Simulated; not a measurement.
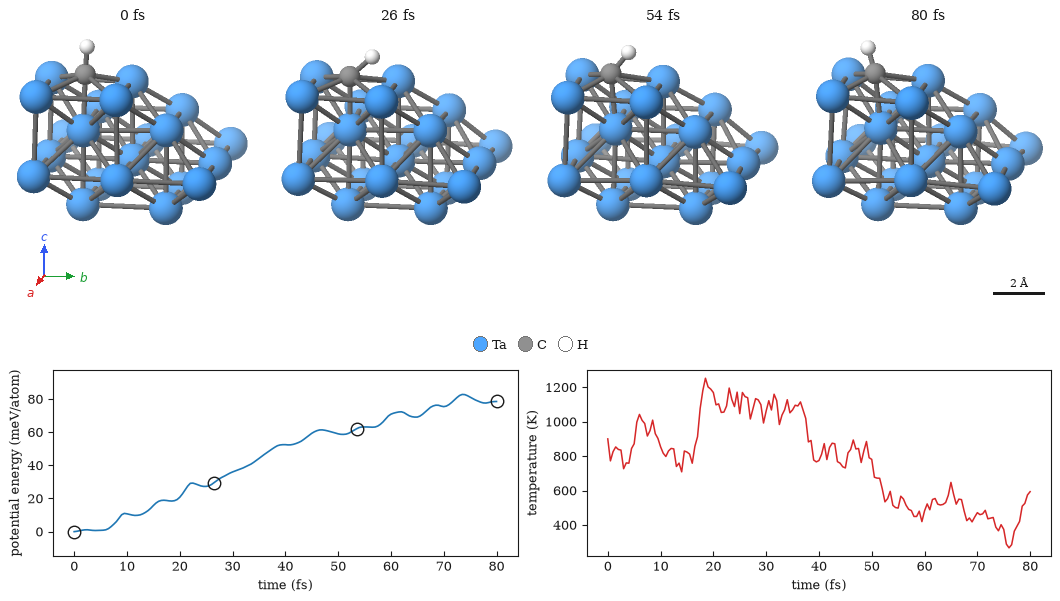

Molecular dynamics of CH on Ta(100) (18 atoms in the cell), 80 fs long. Frames and the history of the run. The picture is a ball-and-stick view of the simulation cell, with the vacuum cut short, seen slightly off an axis. Bonds to atoms that aren't drawn are left out.

The calculation used DFT PBEsol, scalar-relativistic, plane waves, PAW. Settings: plane-wave cutoff 420 eV; k-point mesh 3 × 3 × 1; Fermi-Dirac smearing 0.05 eV; low-accuracy preset; 4 atoms held fixed; Langevin thermostat (NVT); set temperature 900 K; time step 0.5 fs; friction 0.05 per fs.

Question: What do the frames and curves show?

Answer: Root-mean-square distances from the starting positions over the second half, with the common drift of all atoms taken out: H 0.62 Å, C 0.38 Å, Ta 0.14 Å. The run lasts only 80 fs, too short to tell vibration from diffusion. The mean temperature in the second half is 575 K (standard deviation 163 K). That is still far from the set 900 K: the thermostat hasn't settled it within this run. The temperature is still falling (1067 K in the second quarter, 469 K in the last), so the run isn't equilibrated. The potential energy still changes at the end, so equilibrium isn't shown. The potential energy in the second half lies on average 68.0 meV per atom above the first frame.

Limits of the set-up: the program's low-accuracy preset was used; the periodic images lie only 6.6 Å apart, so the values are limited by the cell's size.

The run took 22 min on 4 threads of AMD EPYC 7B13 (Zen 3), on a shared host, peak memory 2.4 GiB.
